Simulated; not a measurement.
# A ladder of methods for B2 (SMILES B#B)

The species is B2 (2 atoms), meant as a triplet with charge 0. As SMILES, `B#B`. The shape is that of a GFN2-xTB optimisation.

```xyz
2

B     0.0000    0.0000    0.0000
B     0.0000    0.0000    1.4051
```

Each level gives the electronic atomisation energy (eV). The values are calculated. Electronic energies at fixed atoms, without zero-point motion or spin-orbit coupling.

```tsv
level	kind	program	value (eV)	CPU time (all runs)
U-revPBE/6-31G	GGA	unnamed code	2.60	7.7 s
UPBE/6-31G	GGA	unnamed code	2.83	7.2 s
U-r2SCAN/6-31G	meta-GGA	unnamed code	2.95	18 s
UPBE0/6-31G	global hybrid	unnamed code	2.65	6.2 s
U-wB97M-V/6-31G	range-separated hybrid	unnamed code	2.03	68 s
UHSE06/6-31G	range-separated hybrid	unnamed code	2.65	7.8 s
UMP2/6-31G	perturbation theory	unnamed code	1.93	0.65 s
UCCSDTQ/6-31G	coupled cluster or CI	unnamed code	1.83	26 s
```

The values span 1.83 to 2.95 eV. Spin contamination of the reference (⟨S²⟩ at least 0.1 too high) touches U-revPBE/6-31G, UPBE/6-31G, U-r2SCAN/6-31G, UPBE0/6-31G, U-wB97M-V/6-31G, UHSE06/6-31G, UMP2/6-31G, UCCSDTQ/6-31G. All rows use very small basis sets, so none should be taken for the real molecule's value. Times are those of the runs behind each value, whatever else they computed, on shared processors: orders of magnitude only.

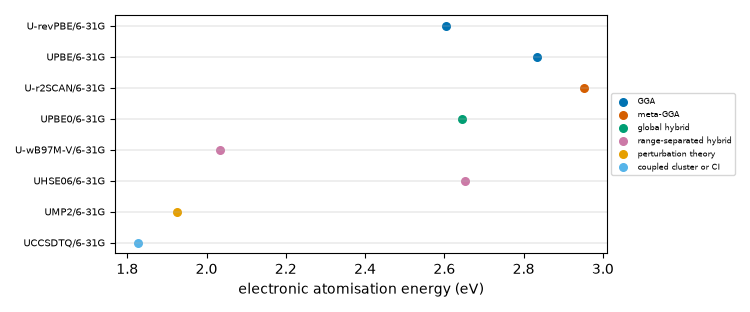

The values of the table, level by level.

Hardware used for the timed runs behind this: one thread of Arm Neoverse N1. The hosts were shared with other jobs. The program was a development build.
